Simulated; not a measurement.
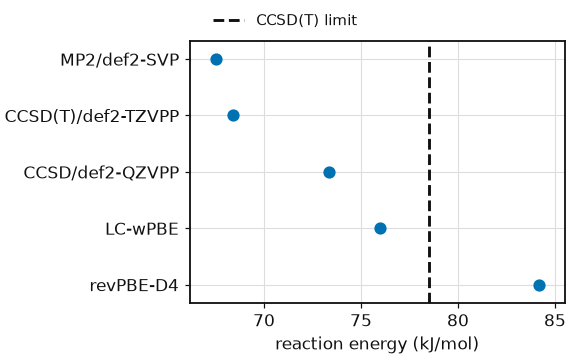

Electronic reaction energy of SbF₃ ([F][Sb]([F])[F]) + H₂ ([H][H]) → SbHF₂ ([F][SbH][F]) + HF (F) (SMILES in brackets) at several levels (functionals in def2-TZVPP unless a basis is named), isolated molecules at PBE0-D4 triple-zeta geometries, minima by their frequencies, no zero-point or thermal terms. The line is frozen-core CCSD(T) at the basis limit (MP2 extrapolated from triple and quadruple zeta, plus CCSD(T) less MP2 in a smaller set). No dispersion term is added to LC-wPBE. The distance of MP2/def2-SVP, CCSD(T)/def2-TZVPP and CCSD/def2-QZVPP to the limit includes basis error. Core potentials past Kr. The limit lies 10.1 kJ/mol from CCSD(T)/def2-TZVPP, so the line itself is uncertain by a part of that.

> What do zero-point energy and temperature add?

Zero-point change 11.2 kJ/mol; at 298.15 K and 1 bar the CCSD(T) limit plus thermal terms gives an enthalpy of reaction of 87.3 and a free energy of 78.2 kJ/mol (harmonic PBE0-D4 modes, ideal gas).

> Give the values.

```tsv
level	kJ/mol	less CCSD(T) limit
MP2/def2-SVP	67.5	−11.0
CCSD(T)/def2-TZVPP	68.4	−10.1
CCSD/def2-QZVPP	73.4	−5.2
LC-wPBE	76.0	−2.6
revPBE-D4	84.2	5.6
CCSD(T) limit	78.5	0.0
```

Known limits of this run: outer-core shells are correlated without core-valence functions, which makes the correlated values less sure; spin-orbit coupling is left out, and with Sb it can shift these values.
